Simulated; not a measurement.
**C₇H₄NO (cn) (doublet): density, localisation and related maps**

```xyz
13

O     2.7382   -0.0508   -0.1526
C     1.4987   -0.0514   -0.0988
C     0.7164   -1.0904   -0.7354
C    -0.6456   -1.0845   -0.6719
C    -1.3139   -0.0527    0.0235
C    -2.7305   -0.0534    0.0851
N    -3.8835   -0.0537    0.1353
C    -0.5887    0.9797    0.6583
C     0.7736    0.9869    0.6033
H     1.2599   -1.8668   -1.2604
H    -1.2315   -1.8616   -1.1480
H    -1.1319    1.7562    1.1834
H     1.3598    1.7638    1.0792
```

⟨S²⟩ = 0.81, above the pure value of 0.75.

Computed with an electronic-structure code, DFT PBE0, Gaussian basis def2-SVPD.

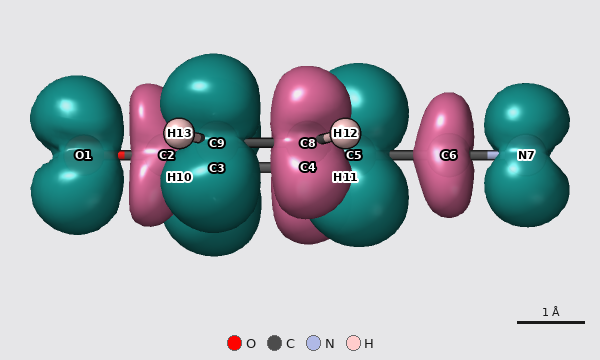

Figure 1. Isosurfaces of the spin density (α minus β) at +0.015 (teal) and −0.015 e/Å³ (pink), seen from one side.

> Which atoms carry the spin?

The unpaired spin (1 electron) lies mostly on O1 (about 0.4), C5 (about 0.2), C3 (about 0.2), C9 (about 0.2) and N7 (about 0.1), in electrons by Hirshfeld's partition, with opposite, polarisation-induced spin on C8 and C4.

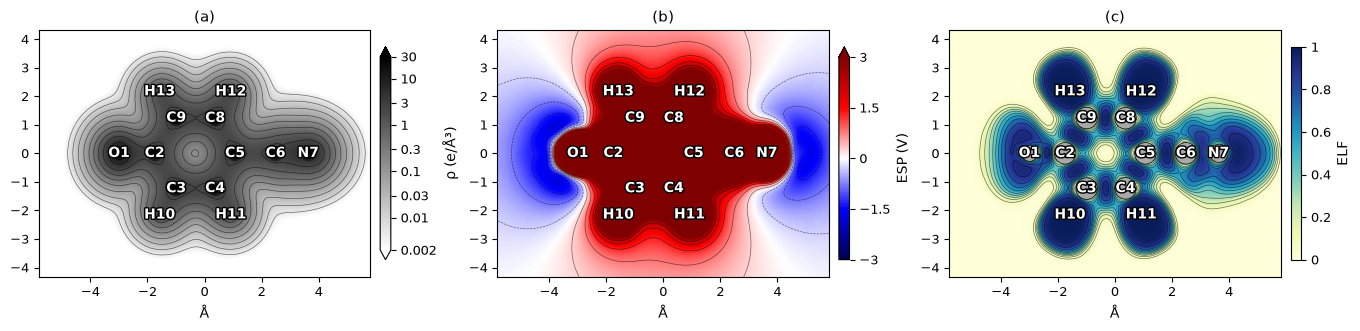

Figure 2. (a) total electron density; (b) molecular electrostatic potential; (c) electron localisation function on the molecular plane. Grey discs cover the atomic cores in the ELF map.

> What do the fields say about this system?

Atoms in the plane: O, C, N and H. C–N (1.15 Å): ρ is about 3.6 e/Å³ halfway; the ELF peaks at about 0.90 between the atoms; a short, multiple covalent bond. C–O (1.24 Å): ρ at the midpoint is about 3.1 e/Å³; the ELF peaks at about 0.95 between the atoms; a shared but strongly polarised pair. C–C (1.36 Å): ρ is about 2.2 e/Å³ halfway; the ELF peaks at about 0.95 between the atoms: a covalent bond. C–H (1.08 Å): ρ is about 2 e/Å³ halfway; the ELF climbs to about 1 towards the hydrogen, as it does in any bond to H (an ordinary covalent bond to hydrogen). C–C (1.41 Å): ρ at the midpoint is about 2 e/Å³; the ELF peaks at about 0.95 between the atoms: a covalent bond. The ELF also peaks beside O1 and N7, away from the bonds: non-bonding electrons, paired or unpaired. Outside the dense part of the molecule the potential is most negative (−1.8 V) near O1.

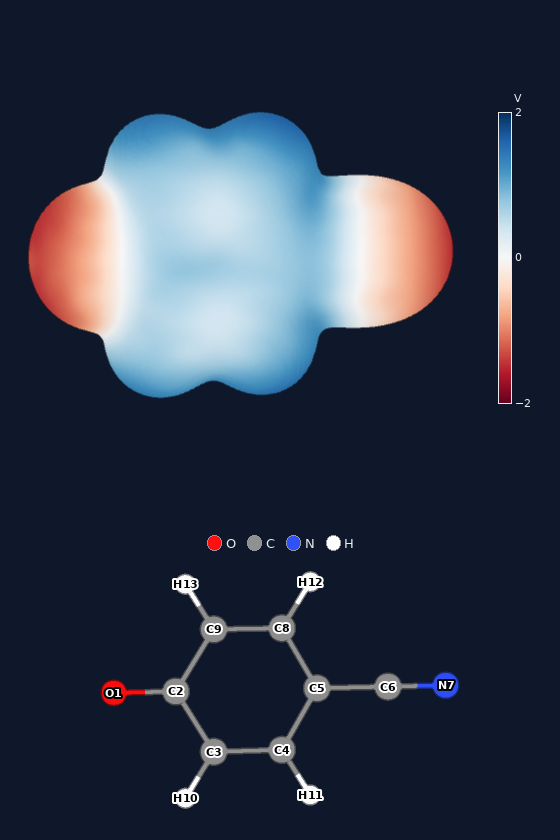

Figure 3. The molecular electrostatic potential painted on the density surface at 0.002 e/bohr³, seen at a tilt; red is negative and blue positive. The bare structure is drawn below in the same view.

> Where is the surface potential most negative and most positive?

The most negative region (about −1.5 V, or −35 kcal/mol for a unit charge) lies over O1 and N7, the most positive (about +1.6 V, or +37 kcal/mol for a unit charge) over H11 and H12.

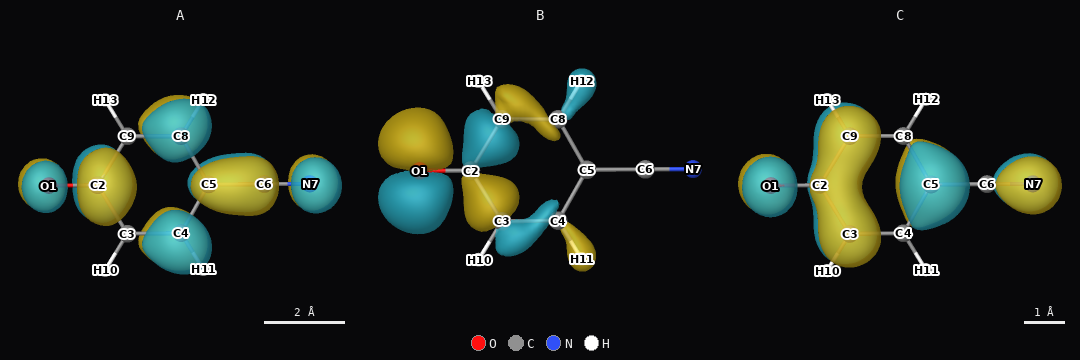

Figure 4. Three frontier orbitals at ±0.1 Å⁻³ᐟ² (yellow and cyan are the two phases), in no order.

> Order the three orbitals by energy and name them. All are α orbitals.

B is the HOMO−1 (α) (−8.32 eV). Its weight (Hirshfeld) is mainly on O1 (about 65 %), C2 (about 10 %), C3 (about 10 %) and C9 (about 10 %); it is symmetric in the molecular plane (an in-plane orbital: σ, lone-pair or in-plane π type); largely a lone pair of O1. C is the HOMO (α) (−7.58 eV). It lies mainly on C5 (about 20 %), O1 (about 20 %), C3 (about 15 %), C9 (about 15 %), N7 (about 10 %) and C2 (about 10 %); it changes sign across the molecular plane (π type); π-bonding across C2–C3 and C2–C9; π-antibonding (a node) across O1–C2. A is the LUMO (α) (−1.66 eV). Its weight (Hirshfeld) is mainly on C2 (about 20 %), C4 (about 15 %), C8 (about 15 %), C5 (about 10 %), O1 (about 10 %) and N7 (about 10 %); it changes sign across the molecular plane (π type); π-bonding across C5–C6; π-antibonding (a node) across O1–C2, C4–C5, C5–C8 and C6–N7.

> What is the gap between the highest occupied and lowest empty α orbitals?

5.92 eV between the orbital energies.

Time and hardware: the PBE0 single point behind this (13 atoms in its input) took 12 s on 4 threads of Arm Neoverse V1, with a peak memory of 0.88 GiB. Launch command: `dft run input.yaml --threads 4 --pin off --max-ram 10240MiB --backend cpu --events-out ev --progress --plain --runs-dir out`. The host was shared, so the time is rough. The program was a development build.
